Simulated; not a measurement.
# NH$_{3}$···CH$_{4}$OSi: what the fields show

Input file:

```
crystal:
  periodic: [false, false, false]
  atoms:
    - {symbol: H, position_ang: [-2.157486, 0.050679, -0.219318]}
    - {symbol: Si, position_ang: [0.969634, -1.511429, 0.488031]}
    - {symbol: C, position_ang: [1.481290, -0.180309, -0.561905]}
    - {symbol: H, position_ang: [2.495322, -0.266484, -0.960582]}
    - {symbol: O, position_ang: [0.813364, 0.783104, -1.169505]}
    - {symbol: H, position_ang: [-0.104147, 0.865493, -0.778270]}
    - {symbol: N, position_ang: [-1.651228, 0.908497, -0.033057]}
    - {symbol: H, position_ang: [-0.217574, -1.255880, 1.351491]}
    - {symbol: H, position_ang: [2.132760, -2.046664, 1.235384]}
    - {symbol: H, position_ang: [-1.525410, 0.970183, 0.970602]}
    - {symbol: H, position_ang: [-2.236424, 1.682810, -0.322671]}
basis:
  gaussian: {orbitals: def2-TZVPP}
hamiltonian: {xc: pbe0, dispersion: d4}
output: {orbitals: {seedname: orbitals}}
```

Launched as:

```sh
dft run in.yaml --threads 4 --pin off --events-out ev --progress --plain --max-ram 9574MiB
```

The product side of a reaction path; geometry: PBE0-D4/def2-TZVP.

Computed with RKS PBE0-D4/def2-TZVPP.

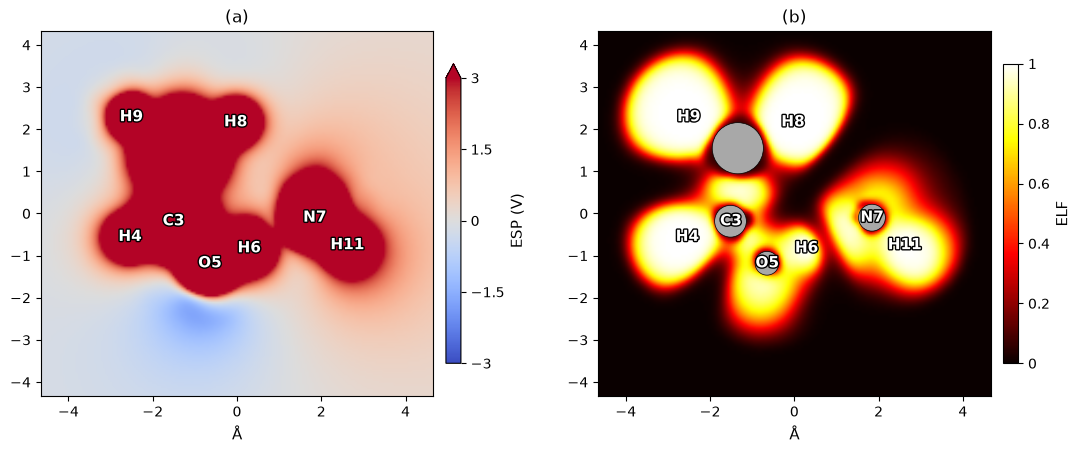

Figure 1. (a) molecular electrostatic potential; (b) electron localisation function on the plane of atoms H4, C3 and O5. Grey discs cover the atomic cores in the ELF map.

**What do the fields say about this system?**

The plane passes through C, H, O and N nuclei. N7···H6 (1.72 Å): the ELF dips to about 0.30 between them; a closed-shell contact with the geometry of a hydrogen bond. C–O (1.32 Å): the ELF peaks at about 0.90 between the atoms (a shared but strongly polarised pair). O–H (1.00 Å): the ELF climbs to about 1 towards the hydrogen, as it does in any bond to H (an ordinary covalent bond to hydrogen). N–H (1.01 Å): the ELF climbs to about 1 towards the hydrogen; a covalent bond by its length. C–H (1.09 Å): the ELF climbs to about 1 towards the hydrogen; an ordinary covalent bond to hydrogen. The ELF also peaks beside O5, away from the bonds: lone-pair regions. Outside the dense part of the complex the potential is most negative (−1.7 V) near O5.

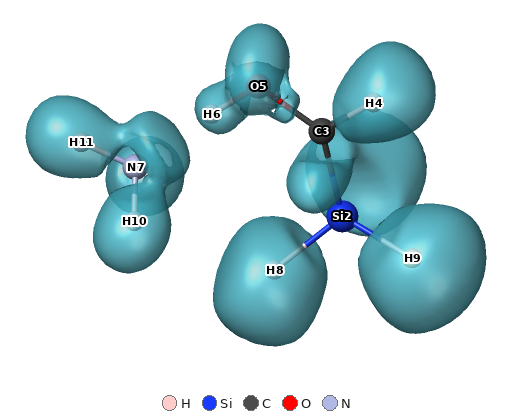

Figure 2. Isosurface of the ELF at 0.8 (cyan), seen at a tilt. Only the valence region is drawn (cores and ρ < 0.01 e/Å³ removed).

**Where are the electrons localised?**

At this value the surface marks out three regions around hydrogen nuclei, one joined region spread over several atoms (C, Si), in which their bonds and any lone pairs are merged, one joined region spread over several atoms (H, N), in which their bonds and any lone pairs are merged and one joined region spread over several atoms (H, O), in which their bonds and any lone pairs are merged.

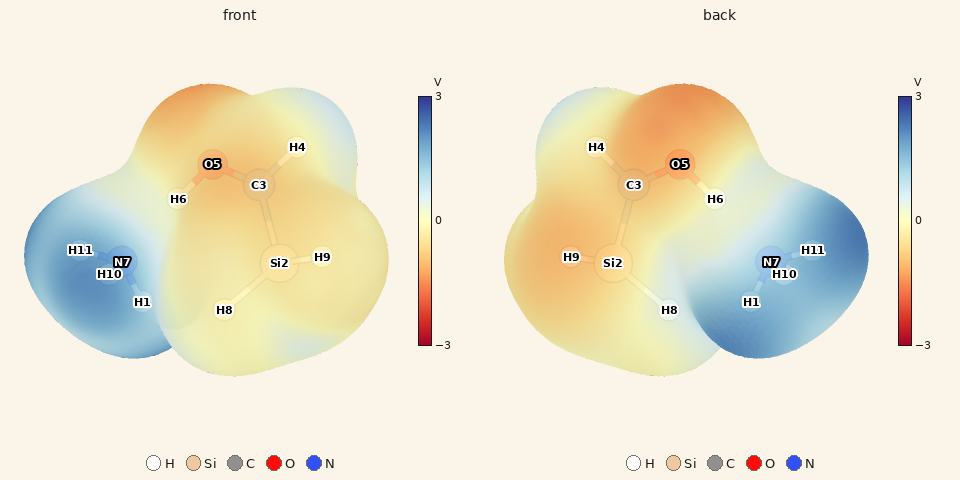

Figure 3. The molecular electrostatic potential painted on the density surface at 0.002 e/bohr³, seen from the front and from behind; red is negative and blue positive.

**Describe the electrostatic potential map.**

The most negative region (about −1.4 V) lies over O5, the most positive (about +2.3 V) over H11. O5 is a likely acceptor of a hydrogen bond.

Cost: the PBE0-D4/def2-TZVPP run behind this (11 atoms in its input) took 4.2 s (wall time) on 4 threads of Intel Xeon at 2.5 GHz. The host was shared, and the program was a development build.
